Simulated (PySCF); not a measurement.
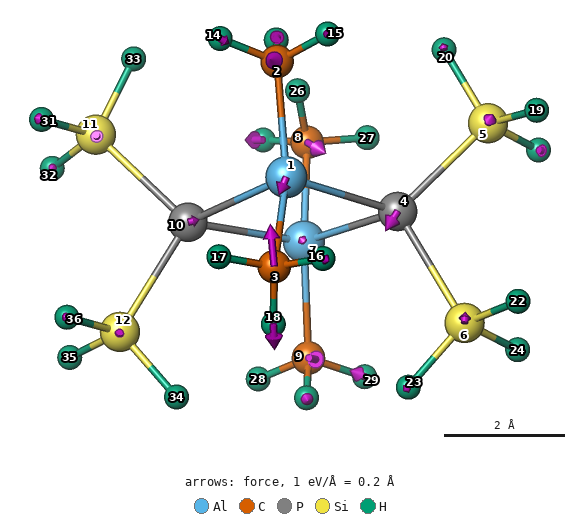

Starting geometry of C4H24Al2P2Si4 with the computed forces as purple arrows. Style: ball-and-stick. Shown at a tilt.

The start comes from GFN2-xTB. Its atoms were then displaced at random by about 0.03 Å.

Computed with PySCF 2.14.0, density-fitted response routines, PBE0-D3(BJ)/def2-SVP geometry optimisation, gas phase. 

Question: Is this structure relaxed? If not, where do the atoms go?

Answer: It isn't relaxed: the largest force vector, on a C atom, is 3.64 eV/Å. The final displacements have little in common with the starting forces (cosine between the two patterns 0.17). The largest move after the best rigid fit is that of an H atom, 0.32 Å. By element the largest moves are H 0.32 Å, C 0.25 Å, Si 0.16 Å, P 0.15 Å, Al 0.10 Å. Near-neighbour distances that change, for instance: Al–C 2.093 → 1.965 Å, P–Si 2.142 → 2.238 Å, Al–P 2.531 → 2.460 Å, C–H 1.172 → 1.103 Å. Among the angles between lasting bonds that change: C–Al–C 136.7° → 125.4°, C–Al–C 134.6° → 125.3°, C–Al–P 102.0° → 110.8°. The energy falls by 81.9 kJ/mol in 8 geometry steps.

The PBE0-D3(BJ)/def2-SVP geometry optimisation behind this (36 atoms in its input) took 6.9 min of wall time on 2 threads of Intel Xeon 6975P-C, with a peak memory of 3.7 GiB. The host was shared, so the time is rough.
